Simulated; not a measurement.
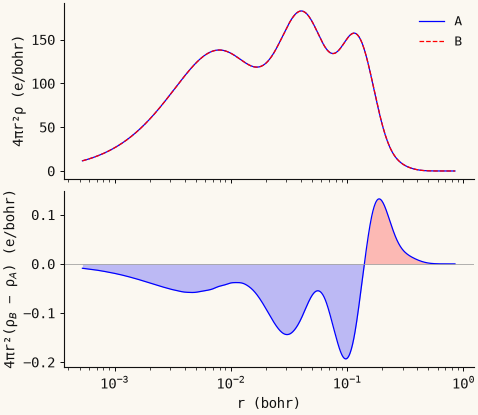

The Am⁶⁶⁺ ion in [Ar] 3d10 4s1 was computed by two methods: Slater X-alpha with alpha = 0.775; Slater X-alpha with alpha = 0.819. Both runs are scalar-relativistic and spherical. Computed with the in-house radial solver.

The plot shows both radial densities and the radial density of run B less that of run A; on the logarithmic r axis, areas aren't charges.

A is Slater X-alpha with alpha = 0.819 and B is Slater X-alpha with alpha = 0.775.

Where does the charge move between the methods?

B holds 0.015 electrons more than A where the difference is positive (most at r = 0.19 bohr) and as many fewer where it is negative (most at r = 0.097 bohr), out of 29 electrons.

Two timed runs behind this needed 0.11 s of wall time each, on one thread (processor not recorded).
